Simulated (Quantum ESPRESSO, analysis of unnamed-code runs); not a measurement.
# LiF (Fm-3m):H_F (0), modes by finite differences (Quantum ESPRESSO)

Aim: the highest vibrational modes at H_F in LiF (Fm-3m), charge 0, from forces under small displacements. Model: a cell of 64 host atoms with 1 F taken out and 1 H put in.

Main program and level: Quantum ESPRESSO 7.5; Quantum ESPRESSO plane-wave DFT, LDA, GBRV 1.5 LDA potentials; relaxation and finite-displacement force constants of a defect supercell.

### 1. Starting point

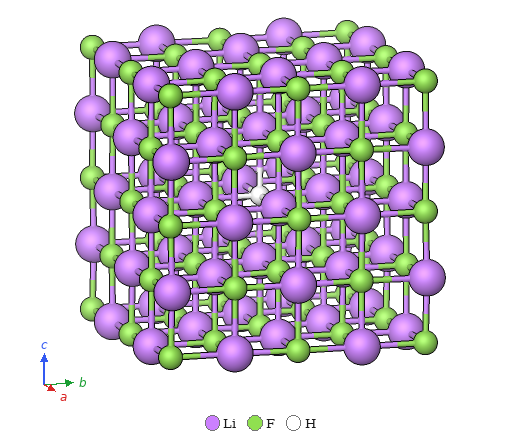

The starting structure, seen slightly off an axis (lithium purple, fluorine green, hydrogen white). Some periodic images of atoms are drawn too.

The cell holds 64 atoms: 32 Li, 31 F and 1 H. Cell: a = 7.824 Å, b = 7.824 Å, c = 7.824 Å, α = 90.0°, β = 90.0°, γ = 90.0°. It derives from LiF. Nearest the centre at fractional (0.250, 0.500, 0.500): H31 at 0.01 Å, Li12 at 1.94 Å, Li27 at 1.95 Å, Li57 at 1.96 Å, Li19 at 1.96 Å, Li28 at 1.96 Å, Li25 at 1.96 Å, F53 at 2.73 Å.

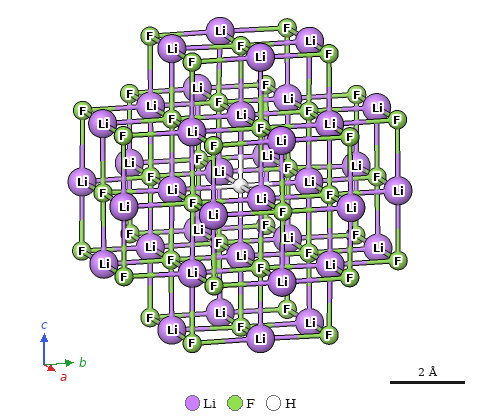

The atoms within 5 Å of the centre.

The host's cell was relaxed beforehand at this level; the supercell's shortest repeat is 7.8 Å, and it is sampled at the zone centre.

### 2. Relaxation

Harmonic modes want a structure without forces; the start is slightly displaced and has no symmetry.

File pw.in:

```
&CONTROL
  calculation = 'relax'
  prefix = 'pwscf'
  outdir = './tmp'
  pseudo_dir = './pseudo'
  tprnfor = .true.
  disk_io = 'low'
  nstep = 90
  forc_conv_thr = 0.00047
  etot_conv_thr = 0.0001
/
&SYSTEM
  ibrav = 0
  nat = 64
  ntyp = 3
  ecutwfc = 45
  ecutrho = 360
  nbnd = 165
  occupations = 'smearing'
  smearing = 'fd'
  degauss = 0.00073499
  nosym = .true.
/
&ELECTRONS
  conv_thr = 6d-08
  electron_maxstep = 100
  mixing_beta = 0.5
/
&IONS
  ion_dynamics = 'bfgs'
/
ATOMIC_SPECIES
Li     6.9400 li_lda_v1.4.uspp.F.UPF
F     18.9984 f_lda_v1.4.uspp.F.UPF
H      1.0080 h_lda_v1.4.uspp.F.UPF
CELL_PARAMETERS angstrom
   7.8237856967    0.0000000000    0.0000000000
   0.0000000000    7.8237856967    0.0000000000
   0.0000000000    0.0000000000    7.8237856967
ATOMIC_POSITIONS crystal
Li     0.0000023585    0.0005727640   -0.0005255854
Li    -0.0017074698    0.2491282913    0.2480987851
Li     0.2501153091    0.0025695014    0.2490563267
Li     0.2488104066    0.2509391401    0.0006842346
F      0.0002021034   -0.0017839216    0.2499439175
F      0.0013330564    0.2474228310   -0.0008773549
F      0.2463549179   -0.0024723410   -0.0035310305
F      0.2495492761    0.2475700130    0.2505200763
Li     0.0003005280   -0.0003583897    0.4951747917
Li    -0.0010327984    0.2499070125    0.7502172394
Li     0.2470663772   -0.0009159631    0.7481239534
Li     0.2484492726    0.2520339871    0.4984517699
F     -0.0000623516    0.0016955792    0.7488811035
F     -0.0002141584    0.2502117852    0.5001222844
F      0.2476512857    0.0001459784    0.5026051776
F      0.2470337671    0.2516476346    0.7502288292
Li    -0.0012298466    0.5038352595    0.0014614275
Li    -0.0022993132    0.7501428648    0.2511056468
Li     0.2496380612    0.5013092963    0.2498724710
Li     0.2512792673    0.7527579793   -0.0012954002
F      0.0003894635    0.4991117326    0.2502440029
F     -0.0022761255    0.7488893454   -0.0003761529
F      0.2517231374    0.5021956545   -0.0025375078
F      0.2484764875    0.7512402629    0.2461800722
Li    -0.0008880034    0.4998134785    0.5024099874
Li     0.0013217461    0.7493726565    0.7492933551
Li     0.2495203178    0.5029209569    0.7491793776
Li     0.2494177747    0.7506759945    0.4997684552
F     -0.0003782393    0.4978640766    0.7499779107
F     -0.0008504474    0.7522357357    0.5012521211
H      0.2499537111    0.5012814404    0.4993483918
F      0.2520171687    0.7499896478    0.7511184784
Li     0.4975250602    0.0006646655   -0.0032366763
Li     0.4960978054    0.2494162477    0.2482746314
Li     0.7503145270    0.0043037157    0.2484053950
Li     0.7488037564    0.2503938067    0.0009452201
F      0.4996617889   -0.0003948159    0.2513467834
F      0.5009967827    0.2480182052   -0.0001518088
F      0.7500676530   -0.0020216900    0.0004981714
F      0.7483550997    0.2518636759    0.2503695383
Li     0.5001712211   -0.0011331375    0.4997725976
Li     0.4961698600    0.2478308312    0.7506956475
Li     0.7459190465    0.0016231436    0.7466523307
Li     0.7514508421    0.2483789874    0.5014935054
F      0.5002510636   -0.0029464667    0.7523949060
F      0.5027640848    0.2498738368    0.4994748394
F      0.7496934982   -0.0018695917    0.5021062440
F      0.7489591511    0.2499018562    0.7484790680
Li     0.4987996736    0.4975503065    0.0024100915
Li     0.4997045786    0.7518518943    0.2500255463
Li     0.7486686684    0.4993736691    0.2489259080
Li     0.7500152594    0.7492805270   -0.0005750190
F      0.4973569547    0.4984530904    0.2531712095
F      0.4987130913    0.7479790593    0.0006467323
F      0.7526980651    0.4972123004   -0.0003997844
F      0.7487882096    0.7466237199    0.2514090238
Li     0.4999550526    0.5001369705    0.4985576456
Li     0.5008719260    0.7489660427    0.7497260216
Li     0.7478752087    0.4976684508    0.7525605223
Li     0.7490277634    0.7505592185    0.4999352160
F      0.4991542230    0.4990261218    0.7512080135
F      0.4994212502    0.7497096476    0.5000426038
F      0.7522556376    0.5013046963    0.5007335329
F      0.7489195038    0.7473504475    0.7518204677
K_POINTS gamma
```

Command:

```bash
$ OMP_NUM_THREADS=1 mpirun -n 4 pw.x -in pw.in > pw.out
```

Log:

```text
[shortened: banners, details of potentials and solvers, and blank lines are left out]
     gamma-point specific algorithms are used
     one sub-group per band group will be used
     scalapack distributed-memory algorithm (size of sub-group:  2*  2 procs)
     bravais-lattice index     =            0
     lattice parameter (alat)  =      14.7848  a.u.
     unit-cell volume          =    3231.8220 (a.u.)^3
     number of atoms/cell      =           64
     number of atomic types    =            3
     number of electrons       =       314.00
     number of Kohn-Sham states=          165
     kinetic-energy cutoff     =      45.0000  Ry
     charge density cutoff     =     360.0000  Ry
     scf convergence threshold =      6.0E-08
     mixing beta               =       0.5000
     number of iterations used =            8  plain     mixing
     energy convergence thresh.=      1.0E-04
     force convergence thresh. =      4.7E-04
     Exchange-correlation=  SLA  PZ   NOGX NOGC
                           (   1   1   0   0   0   0   0)
     nstep                     =           90
     crystal axes: (cart. coord. in units of alat)
               a(1) = (   1.000000   0.000000   0.000000 )
               a(2) = (   0.000000   1.000000   0.000000 )
               a(3) = (   0.000000   0.000000   1.000000 )
     PseudoPot. # 1 for Li read from file:
     li_lda_v1.4.uspp.F.UPF
     Pseudo is Ultrasoft, Zval =  3.0
     PseudoPot. # 2 for F  read from file:
     f_lda_v1.4.uspp.F.UPF
     Pseudo is Ultrasoft, Zval =  7.0
     PseudoPot. # 3 for H  read from file:
     h_lda_v1.4.uspp.F.UPF
     Pseudo is Ultrasoft, Zval =  1.0
     atomic species   valence    mass     pseudopotential
     Li                3.00     6.94000     Li( 1.00)
     F                 7.00    18.99840     F ( 1.00)
     H                 1.00     1.00800     H ( 1.00)
     No symmetry found
     site n.     atom                  positions (alat units)
         1        Li     tau(   1) = (   0.0000024   0.0005728  -0.0005256  )
         2        Li     tau(   2) = (  -0.0017075   0.2491283   0.2480988  )
         3        Li     tau(   3) = (   0.2501153   0.0025695   0.2490563  )
         4        Li     tau(   4) = (   0.2488104   0.2509391   0.0006842  )
[...]
number of k points=     1  Fermi-Dirac smearing, width (Ry)=  0.0007
                       cart. coord. in units 2pi/alat
        k(    1) = (   0.0000000   0.0000000   0.0000000), wk =   2.0000000
     Dense  grid:   186287 G-vectors     FFT dimensions: (  90,  90,  90)
     Smooth grid:    65914 G-vectors     FFT dimensions: (  64,  64,  64)
     starting charge     299.5759, renormalised to     314.0000
     Self-consistent Calculation
     iteration #  1     ecut=    45.00 Ry     beta= 0.50
     total energy              =   -1972.68220285 Ry
     estimated scf accuracy    <       1.36403224 Ry
     iteration #  2     ecut=    45.00 Ry     beta= 0.50
     total energy              =   -1972.81454762 Ry
     estimated scf accuracy    <       0.15913744 Ry
     iteration #  3     ecut=    45.00 Ry     beta= 0.50
     total energy              =   -1972.81542286 Ry
     estimated scf accuracy    <       0.02482374 Ry
[...]
[... 54 further cycles ...]
[...]
estimated scf accuracy    <       0.00000022 Ry
     iteration #  3     ecut=    45.00 Ry     beta= 0.50
     total energy              =   -1972.82717940 Ry
     estimated scf accuracy    <       0.00000001 Ry
     iteration #  4     ecut=    45.00 Ry     beta= 0.50
     total energy              =   -1972.82717940 Ry
     estimated scf accuracy    <          1.7E-09 Ry
     iteration #  5     ecut=    45.00 Ry     beta= 0.50
     End of self-consistent calculation
          k = 0.0000 0.0000 0.0000 (  8260 PWs)   bands (ev):
   -38.4823 -38.4226 -38.4220 -38.4204 -38.4202 -38.4192 -38.4085 -38.3928
   -38.3919 -38.3915 -38.3899 -38.3897 -38.3894 -38.3889 -38.3875 -38.3861
   -38.3858 -38.3856 -38.3825 -38.3720 -38.3681 -38.3677 -38.3670 -38.3637
   -38.3632 -38.3622 -38.3478 -38.3374 -38.3368 -38.3352 -38.3251 -38.3237
[...]
the Fermi energy is     5.8805 ev
!    total energy              =   -1972.82717940 Ry
     estimated scf accuracy    <          1.2E-10 Ry
     smearing contrib. (-TS)   =       0.00000000 Ry
     internal energy E=F+TS    =   -1972.82717940 Ry
     The total energy is F=E-TS. E is the sum of the following terms:
     one-electron contribution =    -811.36111290 Ry
     hartree contribution      =     530.06540582 Ry
     xc contribution           =    -393.05418747 Ry
     ewald contribution        =   -1298.47728484 Ry
     convergence has been achieved in   5 iterations
     Forces acting on atoms (cartesian axes, Ry/au):
     atom    1 type  1   force =     0.00003757    0.00023502   -0.00006530
     atom    2 type  1   force =    -0.00026653   -0.00007402    0.00009748
     atom    3 type  1   force =     0.00014080   -0.00011882    0.00018499
     atom    4 type  1   force =    -0.00000688    0.00000518   -0.00002359
[...]
Total force =     0.002060     Total SCF correction =     0.000022
     Energy error            =      1.9E-05 Ry
     Gradient error          =      4.7E-04 Ry/Bohr
     number of scf cycles    =  12
     number of bfgs steps    =  11
     energy             old  =   -1972.8271607084 Ry
     energy             new  =   -1972.8271793987 Ry
     CASE: energy            _new < energy            _old
     new trust radius        =       0.0033933874 bohr
     new conv_thr            =       0.0000000006 Ry
ATOMIC_POSITIONS (crystal)
Li              -0.0007380533       -0.0003037299       -0.0003287307
Li              -0.0003989443        0.2502251859        0.2499637122
Li               0.2491876978        0.0000341546        0.2494271556
Li               0.2492320468        0.2498088152       -0.0002646266
[...]
Self-consistent Calculation
     iteration #  1     ecut=    45.00 Ry     beta= 0.50
     total energy              =   -1972.82719556 Ry
     estimated scf accuracy    <       0.00000418 Ry
     iteration #  2     ecut=    45.00 Ry     beta= 0.50
     total energy              =   -1972.82719573 Ry
     estimated scf accuracy    <       0.00000041 Ry
     iteration #  3     ecut=    45.00 Ry     beta= 0.50
     total energy              =   -1972.82719580 Ry
     estimated scf accuracy    <       0.00000002 Ry
     iteration #  4     ecut=    45.00 Ry     beta= 0.50
     total energy              =   -1972.82719580 Ry
     estimated scf accuracy    <          3.1E-09 Ry
     iteration #  5     ecut=    45.00 Ry     beta= 0.50
     End of self-consistent calculation
          k = 0.0000 0.0000 0.0000 (  8260 PWs)   bands (ev):
   -38.4822 -38.4224 -38.4220 -38.4200 -38.4199 -38.4195 -38.4082 -38.3923
   -38.3919 -38.3917 -38.3897 -38.3890 -38.3890 -38.3873 -38.3871 -38.3862
   -38.3862 -38.3859 -38.3845 -38.3717 -38.3680 -38.3679 -38.3676 -38.3633
   -38.3629 -38.3628 -38.3479 -38.3372 -38.3366 -38.3364 -38.3249 -38.3243
[...]
the Fermi energy is     5.8805 ev
!    total energy              =   -1972.82719580 Ry
     estimated scf accuracy    <          2.3E-10 Ry
     smearing contrib. (-TS)   =       0.00000000 Ry
     internal energy E=F+TS    =   -1972.82719580 Ry
     The total energy is F=E-TS. E is the sum of the following terms:
     one-electron contribution =    -811.36626493 Ry
     hartree contribution      =     530.06803846 Ry
     xc contribution           =    -393.05418472 Ry
     ewald contribution        =   -1298.47478461 Ry
     convergence has been achieved in   5 iterations
     Forces acting on atoms (cartesian axes, Ry/au):
     atom    1 type  1   force =    -0.00000501    0.00019266    0.00000490
     atom    2 type  1   force =    -0.00016874   -0.00008957    0.00000131
     atom    3 type  1   force =     0.00019220   -0.00006988    0.00023608
     atom    4 type  1   force =     0.00001335    0.00007244    0.00002838
[...]
Total force =     0.001507     Total SCF correction =     0.000032
     Energy error            =      1.6E-05 Ry
     Gradient error          =      3.4E-04 Ry/Bohr
     bfgs converged in  13 scf cycles and  12 bfgs steps
     (criteria: energy <  1.0E-04 Ry, force <  4.7E-04 Ry/Bohr)
     End of BFGS Geometry Optimization
     Final energy             =   -1972.8271958002 Ry
Begin final coordinates
ATOMIC_POSITIONS (crystal)
Li              -0.0007380533       -0.0003037299       -0.0003287307
Li              -0.0003989443        0.2502251859        0.2499637122
Li               0.2491876978        0.0000341546        0.2494271556
Li               0.2492320468        0.2498088152       -0.0002646266
[...]
End final coordinates
   JOB DONE.
```

Run time: 90 s. Hardware: 4 MPI ranks of Arm Neoverse V1, shared host; peak memory 0.74 GiB.

The steps of the relaxation:

```csv
step,energy less that of the first step (eV)
0,0.0000
1,-0.0224
2,-0.0424
3,-0.0638
4,-0.0769
5,-0.0786
6,-0.0806
7,-0.0829
8,-0.0841
9,-0.0842
10,-0.0844
11,-0.0847
12,-0.0849
```

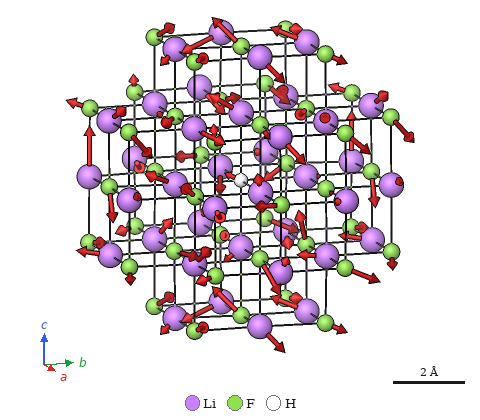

Displacements in the relaxation near the centre, exaggerated; the longest in the cell stands for 0.04 Å.

The atoms that moved most (Å):

| atom | dx | dy | dz | length |
| --- | --- | --- | --- | --- |
| Li43 | 0.027 | -0.016 | 0.025 | 0.040 |
| F7 | 0.023 | 0.019 | 0.025 | 0.039 |
| Li35 | -0.008 | -0.036 | 0.011 | 0.039 |
| Li9 | -0.009 | 0.003 | 0.035 | 0.036 |
| Li17 | 0.005 | -0.031 | -0.012 | 0.033 |
| F55 | -0.026 | 0.019 | 0.004 | 0.033 |
| F53 | 0.017 | 0.011 | -0.025 | 0.032 |
| F23 | -0.018 | -0.017 | 0.019 | 0.032 |

From the first step to the last the energy fell by 0.085 eV, and the largest move was 0.040 Å (Li43).

### 3. Displaced atoms

Forces at +u and −u give one row of force constants by a central difference; the threshold is tighter, since small differences of forces are read.

7 atoms, the light atom and those nearest to it (Li12, Li19, Li25, Li27, Li28, H31 and Li57) are moved by ±0.015 Å along x, y and z, one at a time: 42 runs. The first:

File pw.in:

```
&CONTROL
  calculation = 'scf'
  prefix = 'pwscf'
  outdir = './tmp'
  pseudo_dir = './pseudo'
  tprnfor = .true.
  disk_io = 'low'
/
&SYSTEM
  ibrav = 0
  nat = 64
  ntyp = 3
  ecutwfc = 45
  ecutrho = 360
  nbnd = 165
  occupations = 'smearing'
  smearing = 'fd'
  degauss = 0.00073499
  nosym = .true.
/
&ELECTRONS
  conv_thr = 1d-09
  electron_maxstep = 100
  mixing_beta = 0.5
  startingpot = 'file'
  startingwfc = 'file'
/
ATOMIC_SPECIES
Li     6.9400 li_lda_v1.4.uspp.F.UPF
F     18.9984 f_lda_v1.4.uspp.F.UPF
H      1.0080 h_lda_v1.4.uspp.F.UPF
CELL_PARAMETERS angstrom
   7.8237856967    0.0000000000    0.0000000000
   0.0000000000    7.8237856967    0.0000000000
   0.0000000000    0.0000000000    7.8237856967
ATOMIC_POSITIONS crystal
Li    -0.0007380533   -0.0003037299   -0.0003287307
Li    -0.0003989443    0.2502251859    0.2499637122
[... 9 atom lines left out ...]
Li     0.2512198043    0.2490844258    0.4996739798
[... 6 atom lines left out ...]
Li     0.2494091642    0.5002211537    0.2489209094
[... 7 atom lines left out ...]
Li     0.2494764582    0.5000531728    0.7509735932
Li     0.2495992265    0.7511478516    0.4997781588
[... 2 atom lines left out ...]
H      0.2495188292    0.5000870499    0.4999095844
[... 25 atom lines left out ...]
Li     0.5006226532    0.4997247420    0.5000455122
[... 6 atom lines left out ...]
F      0.7494111621    0.7495883157    0.7498758120
K_POINTS gamma
```

Log:

```text
[shortened: banners, details of potentials and solvers, and blank lines are left out]
[banner, memory and clock lines left out]
     gamma-point specific algorithms are used
     one sub-group per band group will be used
     bravais-lattice index     =            0
     lattice parameter (alat)  =      14.7848  a.u.
     unit-cell volume          =    3231.8220 (a.u.)^3
     number of atoms/cell      =           64
     number of atomic types    =            3
     number of electrons       =       314.00
     number of Kohn-Sham states=          165
     kinetic-energy cutoff     =      45.0000  Ry
     charge density cutoff     =     360.0000  Ry
     scf convergence threshold =      1.0E-09
     mixing beta               =       0.5000
     number of iterations used =            8  plain     mixing
     Exchange-correlation=  SLA  PZ   NOGX NOGC
                           (   1   1   0   0   0   0   0)
     crystal axes: (cart. coord. in units of alat)
[...]
The initial density is read from file :
     ./tmp/pwscf.save/charge-density
     Self-consistent Calculation
     iteration #  1     ecut=    45.00 Ry     beta= 0.50
     total energy              =   -1972.82760295 Ry
     estimated scf accuracy    <       0.00784259 Ry
     iteration #  2     ecut=    45.00 Ry     beta= 0.50
[...]
total energy              =   -1972.82716062 Ry
     estimated scf accuracy    <          2.9E-09 Ry
     iteration #  8     ecut=    45.00 Ry     beta= 0.50
[...]
k = 0.0000 0.0000 0.0000 (  8260 PWs)   bands (ev):
   -38.4824 -38.4234 -38.4220 -38.4213 -38.4202 -38.4182 -38.4083 -38.3932
[...]
the Fermi energy is     5.8805 ev
!    total energy              =   -1972.82716062 Ry
     estimated scf accuracy    <          5.9E-10 Ry
[...]
convergence has been achieved in   8 iterations
     Forces acting on atoms (cartesian axes, Ry/au):
     atom    1 type  1   force =    -0.00000579    0.00019635    0.00000451
[...]
Total force =     0.003310     Total SCF correction =     0.000032
```

Elapsed: 8.1 s, on 4 MPI ranks; peak memory 0.63 GiB.

Force on H31 when it is itself moved (eV/Å):

```csv
move,Fx,Fy,Fz
−x,0.0538,-0.0015,0.0001
+x,-0.0590,-0.0015,0.0001
−y,-0.0026,0.0549,0.0001
+y,-0.0026,-0.0580,0.0001
−z,-0.0026,-0.0015,0.0566
+z,-0.0026,-0.0015,-0.0563
```

The 42 runs took 5.8 min together.

### 4. The modes

The force constants among the moved atoms are symmetrised, corrected on the diagonal by the sum over all atoms, weighted by the masses and diagonalised.

Frequencies (cm⁻¹): 350, 351, 351, 352, 352, 352, 387, 388, 399, 399, 399, 439, 439, 439, 467, 467, 468, 522, 1012, 1013, 1013.

The highest, neighbours within 1.3 cm⁻¹ together:

```
mode (cm⁻¹)  modes   mostly on  share
       1013      3         H31   0.99
        522      1  6 Li atoms   1.00
        467      3  6 Li atoms   1.00
        439      3  6 Li atoms   0.99
```

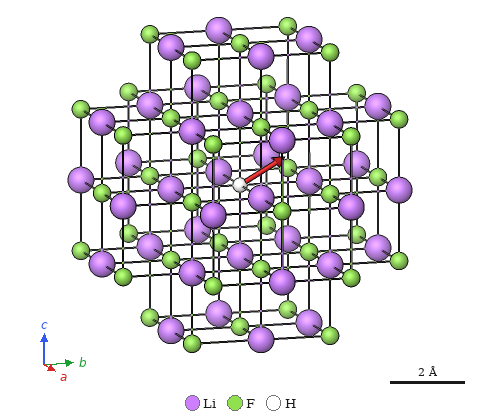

Displacements in the mode at 1013 cm⁻¹; arrows are exaggerated.

With one mass changed (modes that lie mostly on that atom and can be followed):

| atom | new mass (u) | mode (cm⁻¹) | with the new mass (cm⁻¹) | old over new |
| --- | --- | --- | --- | --- |
| H31 | 2.014 | 1013 | 722 | 1.403 |
| H31 | 2.014 | 1013 | 722 | 1.403 |
| H31 | 2.014 | 1012 | 722 | 1.403 |

### 5. What came out

| Quantity | Value |
| --- | --- |
| atoms displaced | 7 |
| highest modes | 1013 (3 modes), 522, 467 (3 modes), 439 (3 modes) cm⁻¹ |
| highest mode lies on | H31, share 0.99 |

The highest mode lies at 1013 cm⁻¹, with a share of 0.99 on H31. In the relaxed cell the nearest neighbours of H31 are Li19 at 1.96 Å, Li12 at 1.96 Å and Li25 at 1.96 Å. Whether the electrons beyond those of H⁺ bind to the hydrogen or fill the cell's lowest conduction state wasn't tested here. A mass of 2.01 u on H31 moves the 1013 cm⁻¹ mode to 722 cm⁻¹, a ratio of 1.403 against 1.414 for the atom alone on a fixed wall. The host's spectrum isn't part of this session; modes inside it are discrete here only because the other atoms are held. The runs told in this session's steps took 7.3 min of wall time together, on 4 MPI ranks. Limits: harmonic modes at zero temperature, one cell at the zone centre, and LDA's own bond lengths, which move frequencies by a few per cent; hydrogen in a bridge or a short hydrogen bond is strongly anharmonic, and modes on the outer displaced atoms depend on the cut.

[Logs are printed without paths, hosts, clocks, repeated set-up lines and the standing remarks that a program may print on its own settings, such as how far it seeks lower states.]

[Hosts, paths, dates, database ids (printed as entryN), source tags and the programs' standing remarks are cut or masked in the printed files.]
